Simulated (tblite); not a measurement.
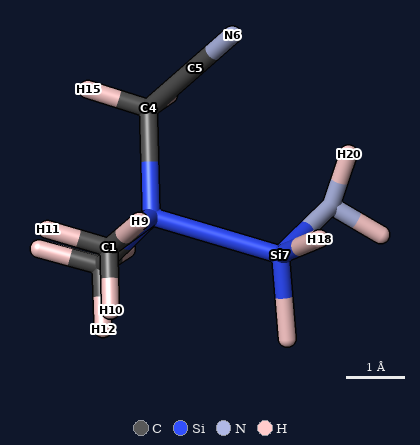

**Figure 1.** The starting structure (stick view, seen at a tilt; atoms are numbered from 1 in the order of the input).

**Geometry relaxation of C4H12N2Si2 (part 1 of 3)**

- system: C4H12N2Si2
- method: GFN2-xTB geometry optimisation, gas phase (tblite 0.8.0)

It belongs to a series of runs on one base structure; here: C replaced by Si.

Input
```
{"job": {"kind": "relax", "xc": "GFN2-xTB", "basis": "xTB"}, "charge": 0, "multiplicity": 1}
C     -1.598100    -0.390900     1.518500
Si    -0.490200    -0.367000     0.025200
C     -0.483100    -2.037700    -0.806800
C     -0.974500     0.977500    -1.191400
C     -0.841200     2.322200    -0.626700
N     -0.724900     3.390000    -0.197100
Si     1.679700     0.071500     0.742600
N      2.658800     0.598900    -0.539900
H     -1.579100     0.567100     2.048600
H     -1.318800    -1.171100     2.231700
H     -2.644900    -0.581300     1.218300
H     -0.181900    -2.830300    -0.122900
H     -1.501700    -2.278300    -1.159000
H      0.186800    -2.043400    -1.674300
H     -2.014200     0.812300    -1.492800
H     -0.360000     0.881600    -2.072300
H      2.309200    -1.148700     1.296000
H      1.711900     1.146700     1.747400
H      3.631000     0.493100    -0.275400
H      2.530200     1.598600    -0.672600
```

The first line tells a small driver script what to run in tblite; the rest is the geometry in Å.

Run on 1 CPU thread, shared host.

Launch command:
```bash
OMP_NUM_THREADS=1 python <driver script> task.json out
```

Log
```
step      E/eV     max force
  0    -651.02449    1.973
  1    -651.16066    2.719
  2    -651.11400    4.550
  3    -651.22718    0.485
  4    -651.24925    0.459
  5    -651.30825    1.155
  6    -651.33362    0.684
  7    -651.35246    0.316
  8    -651.36714    0.530
  9    -651.37875    0.521
 10    -651.38514    0.253
 11    -651.38961    0.184
 12    -651.39360    0.299
 13    -651.39722    0.337
 14    -651.40042    0.208
 15    -651.40345    0.157
 16    -651.40632    0.198
 17    -651.40900    0.219
 18    -651.41139    0.144
 19    -651.41338    0.110
 20    -651.41506    0.135
 21    -651.41655    0.141
 22    -651.41780    0.090
 23    -651.41894    0.093
 24    -651.42021    0.116
 25    -651.42168    0.144
 26    -651.42312    0.121
 27    -651.42431    0.077
 28    -651.42535    0.086
 29    -651.42637    0.099
 30    -651.42734    0.098
 31    -651.42814    0.091
 32    -651.42880    0.071
 33    -651.42943    0.066
 34    -651.43011    0.109
 35    -651.43075    0.071
 36    -651.43129    0.074
 37    -651.43172    0.053
 38    -651.43210    0.055
 39    -651.43243    0.055
 40    -651.43274    0.039
 41    -651.43295    0.040
 42    -651.43315    0.045
 43    -651.43340    0.051
 44    -651.43375    0.052
 45    -651.43419    0.055
 46    -651.43460    0.053
 47    -651.43495    0.037
 48    -651.43527    0.042
 49    -651.43558    0.047
 50    -651.43591    0.039
 51    -651.43619    0.031
 52    -651.43643    0.035
 53    -651.43665    0.038
 54    -651.43690    0.053
 55    -651.43721    0.035
 56    -651.43763    0.048
 57    -651.43807    0.060
 58    -651.43852    0.058
 59    -651.43894    0.070
 60    -651.43941    0.063
 61    -651.43977    0.056
 62    -651.44002    0.031
 63    -651.44019    0.040
 64    -651.44037    0.040
 65    -651.44067    0.046
 66    -651.44113    0.069
 67    -651.44172    0.064
 68    -651.44234    0.056
 69    -651.44279    0.057
 70    -651.44322    0.058
 71    -651.44397    0.061
 72    -651.44458    0.053
 73    -651.44513    0.054
 74    -651.44582    0.055
 75    -651.44668    0.069
 76    -651.44758    0.083
 77    -651.44827    0.051
 78    -651.44869    0.105
 79    -651.44908    0.056
 80    -651.44961    0.057
 81    -651.45103    0.078
 82    -651.45175    0.103
 83    -651.45270    0.100
 84    -651.45338    0.067
 85    -651.45415    0.060
 86    -651.45506    0.084
 87    -651.45627    0.091
 88    -651.45735    0.127
 89    -651.45794    0.050
 90    -651.45836    0.040
 91    -651.45860    0.041
 92    -651.45883    0.043
 93    -651.45907    0.031
 94    -651.45929    0.032
 95    -651.45952    0.032
 96    -651.45980    0.034
 97    -651.46019    0.036
 98    -651.46064    0.047
 99    -651.46107    0.047
100    -651.46141    0.039
101    -651.46169    0.036
102    -651.46199    0.046
103    -651.46244    0.063
104    -651.46311    0.075
105    -651.46395    0.072
106    -651.46479    0.082
107    -651.46544    0.142
108    -651.46597    0.132
109    -651.46645    0.056
110    -651.46686    0.093
111    -651.46719    0.067
112    -651.46748    0.046
113    -651.46816    0.114
114    -651.46872    0.112
115    -651.46925    0.052
116    -651.46962    0.033
117    -651.46990    0.042
118    -651.47011    0.032
119    -651.47026    0.032
120    -651.47041    0.039
121    -651.47062    0.054
122    -651.47094    0.067
123    -651.47136    0.056
124    -651.47174    0.043
125    -651.47201    0.051
126    -651.47220    0.055
127    -651.47237    0.032
128    -651.47250    0.026
129    -651.47263    0.031
130    -651.47271    0.033
131    -651.47279    0.028
132    -651.47286    0.025
133    -651.47295    0.030
134    -651.47305    0.029
135    -651.47313    0.027
136    -651.47320    0.018
137    -651.47327    0.019
138    -651.47335    0.027
139    -651.47346    0.042
140    -651.47360    0.044
141    -651.47378    0.038
142    -651.47398    0.052
143    -651.47423    0.041
144    -651.47452    0.060
145    -651.47482    0.052
146    -651.47508    0.039
147    -651.47527    0.036
148    -651.47540    0.029
149    -651.47549    0.025
150    -651.47557    0.025
151    -651.47568    0.031
152    -651.47580    0.027
153    -651.47589    0.026
154    -651.47596    0.018
155    -651.47602    0.018
156    -651.47608    0.019
157    -651.47615    0.022
158    -651.47623    0.026
159    -651.47634    0.034
160    -651.47649    0.035
161    -651.47667    0.035
162    -651.47688    0.047
163    -651.47714    0.057
164    -651.47746    0.083
165    -651.47791    0.104
166    -651.47839    0.118
167    -651.47897    0.064
168    -651.47926    0.113
169    -651.47948    0.070
170    -651.47957    0.032
171    -651.47963    0.016
172    -651.47967    0.015
173    -651.47970    0.012
174    -651.47972    0.009
```

Trajectory as extended XYZ (Å, eV, eV/Å), 24 of the 175 frames kept, from step=0 to step=174
```
20
Properties=species:S:1:pos:R:3:forces:R:3 step=0 energy=-651.02449
C    -1.5981   -0.3909    1.5185   -1.1630   0.0250   0.6270
Si   -0.4902   -0.3670    0.0252    1.8010   0.0330   0.8040
C    -0.4831   -2.0377   -0.8068   -0.6290  -0.6640  -0.7690
C    -0.9745    0.9775   -1.1914   -0.7250   1.4120   0.1230
C    -0.8412    2.3222   -0.6267    0.0190   0.2310  -0.1490
N    -0.7249    3.3900   -0.1971   -0.1500  -1.5260  -0.5260
Si    1.6797    0.0715    0.7426   -1.0220  -0.5680   1.2170
N     2.6588    0.5989   -0.5399    0.9840   0.7440  -0.5700
H    -1.5791    0.5671    2.0486   -0.0430  -0.2570  -0.1070
H    -1.3188   -1.1711    2.2317   -0.0440   0.1990  -0.1980
H    -2.6449   -0.5813    1.2183    0.3770   0.0920   0.2950
H    -0.1819   -2.8303   -0.1229    0.0040   0.1580  -0.1530
H    -1.5017   -2.2783   -1.1590    0.4750  -0.1200   0.0100
H     0.1868   -2.0434   -1.6743   -0.2180  -0.1380   0.2710
H    -2.0142    0.8123   -1.4928    0.0130   0.3020  -0.0480
H    -0.3600    0.8816   -2.0723    0.2350   0.2100  -0.2950
H     2.3092   -1.1487    1.2960   -0.0200   0.2310  -0.0410
H     1.7119    1.1467    1.7474   -0.0580  -0.1520   0.3120
H     3.6310    0.4931   -0.2754    0.1320  -0.0320  -0.3990
H     2.5302    1.5986   -0.6726    0.0320  -0.1790  -0.4040
20
Properties=species:S:1:pos:R:3:forces:R:3 step=8 energy=-651.36714
C    -1.6406   -0.3839    1.5344    0.0570   0.0040  -0.0070
Si   -0.4112   -0.3627    0.0696   -0.1200  -0.0230  -0.0870
C    -0.5175   -2.0476   -0.8374    0.0800  -0.0330   0.0190
C    -1.0039    0.9808   -1.2108    0.0160   0.0780  -0.1070
C    -0.8638    2.2901   -0.6809    0.1110   0.3190   0.4080
N    -0.7198    3.3230   -0.2013   -0.0350  -0.1660  -0.1350
Si    1.7284    0.1023    0.8410   -0.1090   0.0300  -0.0570
N     2.7109    0.6419   -0.4799   -0.0240  -0.0510   0.0610
H    -1.6174    0.5615    2.0688   -0.0240   0.0240  -0.0160
H    -1.3474   -1.1577    2.2387   -0.0250  -0.0050   0.0160
H    -2.6721   -0.5769    1.2534    0.0220   0.0070  -0.0800
H    -0.1920   -2.8285   -0.1570   -0.0520  -0.0420   0.0520
H    -1.5051   -2.3232   -1.1973   -0.0270   0.1110   0.0460
H     0.1616   -2.0866   -1.6831    0.0010   0.0750  -0.0740
H    -2.0470    0.8675   -1.5089    0.0400  -0.1880  -0.0480
H    -0.3642    0.9413   -2.0950   -0.1100  -0.1660  -0.0640
H     2.3485   -1.1401    1.3238    0.0950   0.1280   0.0260
H     1.6953    1.1217    1.8980    0.0430  -0.0890   0.1850
H     3.7037    0.5006   -0.3865    0.0680   0.0210  -0.0560
H     2.5484    1.5872   -0.7928   -0.0070  -0.0320  -0.0810
20
Properties=species:S:1:pos:R:3:forces:R:3 step=15 energy=-651.40345
C    -1.6419   -0.3803    1.5277    0.0170   0.0050  -0.0150
Si   -0.4025   -0.3617    0.0700   -0.0740   0.0170  -0.0430
C    -0.5141   -2.0460   -0.8395    0.0010   0.0290   0.0180
C    -1.0046    0.9813   -1.2129    0.0030  -0.0040  -0.0260
C    -0.8585    2.2874   -0.6613   -0.0130   0.0120  -0.0070
N    -0.7152    3.3236   -0.1913   -0.0060  -0.1140  -0.0360
Si    1.7266    0.1271    0.8568    0.0100  -0.0120  -0.0140
N     2.7202    0.6494   -0.4550   -0.0190   0.0050  -0.0930
H    -1.6308    0.5673    2.0606   -0.0080   0.0010  -0.0380
H    -1.3611   -1.1521    2.2401   -0.0190   0.0110  -0.0140
H    -2.6693   -0.5741    1.2283    0.0450   0.0050  -0.0500
H    -0.2077   -2.8384   -0.1616   -0.0020   0.0110  -0.0340
H    -1.5138   -2.2924   -1.1903    0.0090   0.0700   0.0220
H     0.1531   -2.0788   -1.6973   -0.0200   0.0070   0.0290
H    -2.0432    0.8341   -1.5152   -0.0040  -0.0140   0.1090
H    -0.3954    0.9198   -2.1169    0.0390  -0.0040   0.0350
H     2.3905   -1.0827    1.3365    0.1030  -0.1130   0.0340
H     1.7044    1.0646    1.9850   -0.0040   0.0700   0.0970
H     3.7162    0.5045   -0.4165   -0.0050  -0.0120   0.0720
H     2.5417    1.5581   -0.8503   -0.0550   0.0310  -0.0470
20
Properties=species:S:1:pos:R:3:forces:R:3 step=23 energy=-651.41894
C    -1.6383   -0.3727    1.5110    0.0000   0.0070  -0.0050
Si   -0.3752   -0.3548    0.0794   -0.0440  -0.0240   0.0030
C    -0.5140   -2.0286   -0.8359    0.0040   0.0140  -0.0010
C    -1.0021    0.9656   -1.2125    0.0280  -0.0120   0.0550
C    -0.8588    2.2713   -0.6638    0.0080   0.0260  -0.0190
N    -0.7121    3.3038   -0.1876   -0.0050  -0.0510  -0.0220
Si    1.7471    0.1258    0.8823   -0.0130  -0.0080  -0.0240
N     2.6985    0.6437   -0.4644    0.0410   0.0120   0.0190
H    -1.6438    0.5791    2.0354   -0.0220  -0.0080  -0.0040
H    -1.3764   -1.1426    2.2321   -0.0190   0.0260   0.0000
H    -2.6538   -0.5712    1.1776    0.0160   0.0090  -0.0120
H    -0.2200   -2.8374   -0.1731   -0.0160   0.0100  -0.0260
H    -1.5258   -2.2357   -1.1770    0.0250   0.0010  -0.0020
H     0.1436   -2.0635   -1.7000   -0.0190  -0.0130   0.0020
H    -2.0508    0.8013   -1.4708    0.0750   0.0020  -0.0050
H    -0.3995    0.9000   -2.1213   -0.0770   0.0070   0.0310
H     2.4541   -1.0750    1.3401    0.0220  -0.0350   0.0000
H     1.7144    1.0415    2.0352    0.0290   0.0350  -0.0050
H     3.6962    0.5241   -0.3943    0.0520   0.0270  -0.0100
H     2.5117    1.5360   -0.8954   -0.0860  -0.0250   0.0250
20
Properties=species:S:1:pos:R:3:forces:R:3 step=30 energy=-651.42734
C    -1.6429   -0.3633    1.5026   -0.0160  -0.0030   0.0000
Si   -0.3559   -0.3602    0.0951    0.0120  -0.0070  -0.0120
C    -0.5150   -2.0193   -0.8395   -0.0130  -0.0190  -0.0070
C    -0.9914    0.9515   -1.1962   -0.0120   0.0210   0.0120
C    -0.8502    2.2624   -0.6616   -0.0120  -0.0580  -0.0520
N    -0.7088    3.2986   -0.1937    0.0200   0.0540   0.0220
Si    1.7696    0.1067    0.9000    0.0170   0.0290  -0.0060
N     2.7037    0.6379   -0.4519    0.0030   0.0220  -0.0200
H    -1.6676    0.5925    2.0190   -0.0060  -0.0120  -0.0130
H    -1.3993   -1.1271    2.2359   -0.0340   0.0170   0.0100
H    -2.6465   -0.5660    1.1366    0.0020  -0.0010   0.0300
H    -0.2335   -2.8397   -0.1866   -0.0050  -0.0190  -0.0220
H    -1.5323   -2.2037   -1.1772    0.0180  -0.0150  -0.0040
H     0.1350   -2.0578   -1.7092   -0.0060   0.0000   0.0210
H    -2.0408    0.7765   -1.4377   -0.0070   0.0160   0.0200
H    -0.4192    0.8836   -2.1216    0.0340   0.0030   0.0080
H     2.4959   -1.0913    1.3366   -0.0100  -0.0050   0.0350
H     1.7430    1.0485    2.0362    0.0210  -0.0500  -0.0070
H     3.7086    0.5778   -0.3882   -0.0530   0.0790  -0.0230
H     2.4424    1.5029   -0.9015    0.0480  -0.0510   0.0090
20
Properties=species:S:1:pos:R:3:forces:R:3 step=38 energy=-651.43210
C    -1.6509   -0.3601    1.4979   -0.0220   0.0010   0.0150
Si   -0.3469   -0.3696    0.1049    0.0030  -0.0150   0.0100
C    -0.5172   -2.0227   -0.8407   -0.0080  -0.0100  -0.0110
C    -0.9843    0.9468   -1.1834   -0.0020   0.0030   0.0110
C    -0.8416    2.2629   -0.6634    0.0140  -0.0470   0.0050
N    -0.6975    3.3021   -0.2024    0.0130   0.0330  -0.0010
Si    1.7856    0.0923    0.9003    0.0260   0.0330   0.0000
N     2.7053    0.6352   -0.4593   -0.0030   0.0540  -0.0070
H    -1.6826    0.6030    1.9993    0.0000   0.0070  -0.0010
H    -1.4281   -1.1124    2.2486    0.0140   0.0010   0.0070
H    -2.6498   -0.5652    1.1216   -0.0100   0.0020   0.0000
H    -0.2443   -2.8577   -0.2030    0.0050   0.0070   0.0010
H    -1.5351   -2.1941   -1.1823    0.0050  -0.0100  -0.0100
H     0.1330   -2.0531   -1.7102    0.0010  -0.0090   0.0050
H    -2.0367    0.7696   -1.4104    0.0000   0.0160  -0.0150
H    -0.4174    0.8714   -2.1117    0.0070   0.0020  -0.0030
H     2.5116   -1.0995    1.3537    0.0040  -0.0160  -0.0170
H     1.7755    1.0280    2.0405   -0.0090  -0.0150   0.0000
H     3.7110    0.6515   -0.3853   -0.0210  -0.0110   0.0230
H     2.4052    1.4823   -0.9180   -0.0170  -0.0260  -0.0130
```

Time and hardware: the GFN2-xTB geometry optimisation behind this (20 atoms in its input) took 2.8 s on one thread of Arm Neoverse N1, with a peak memory of 0.18 GiB. The machine was shared, so the time is rough.
